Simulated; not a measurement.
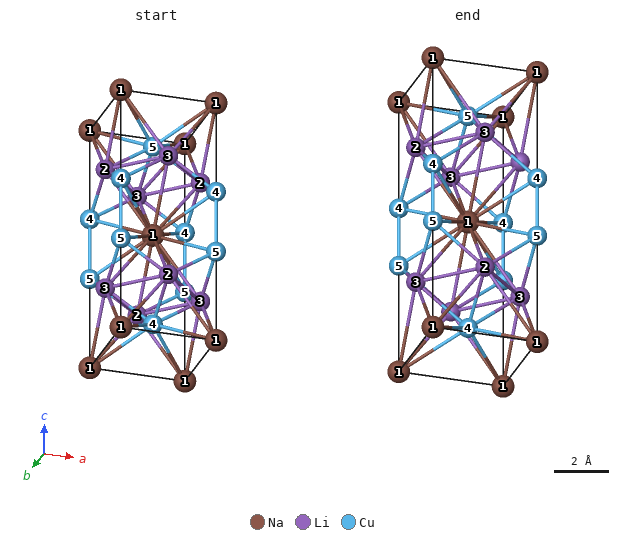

The structure of crystalline NaLi2Cu2 (built on the ThCr2Si2 type) (coarse preliminary run) before (left) and after (right) a relaxation, at one scale.

The picture is a ball-and-stick view of the conventional cell (2 times the calculation's cell), seen from a free direction. Lengths and directions refer to the drawn axes.

Case: ThCr2Si2 type (I4/mmm, No. 139).

Computed with DFT PBE, scalar-relativistic, plane waves, PAW. Set-up: plane-wave cutoff 420 eV; k-point mesh 6 × 6 × 6; occupations gaussian; smearing width 0.1 eV; no spin polarisation; cell and atoms relaxed; force threshold 0.04 eV/Å; at most 70 steps.

### What changed between the two?

The largest moves relative to the cell, 0.22 Å, are those of Cu4 and Cu5. Cu5 goes along +c. Li and Na stay in place. The drawn cell changes as follows: a = b 3.748 → 4.109 Å (+9.6 %), c 9.835 → 11.161 Å (+13.5 %); the volume changes by +36.4 %. Some distances before and after: Na1–Li2 3.091 → 3.465 Å, Li2–Cu4 2.236 → 2.604 Å, Li2–Li3 2.650 → 2.906 Å, Na1–Cu4 2.926 → 3.140 Å. The space group stays I4/mmm (No. 139). The energy falls by 221 meV per atom in 6 accepted moves (8 points after the start). The largest force component goes from 1.4 to 0.0026 eV/Å. Pressure: 14.29 GPa at the start and −0.02 GPa at the end. The SCF was repeated twice at an unchanged geometry on a basis and grid sized afresh for the cell, which shifted the energy by 6.0 meV per atom at most.

Cost: the PBE cell relaxation behind this (5 atoms in its input) took 42 s of wall time on one thread of Arm Neoverse V2, with a peak memory of 0.39 GiB. The command was `dft run input.yaml --threads 1 --pin off --max-ram 2560MiB --backend cpu --events-out ev --progress --plain --runs-dir out`. The host was shared, and the program was a development build.
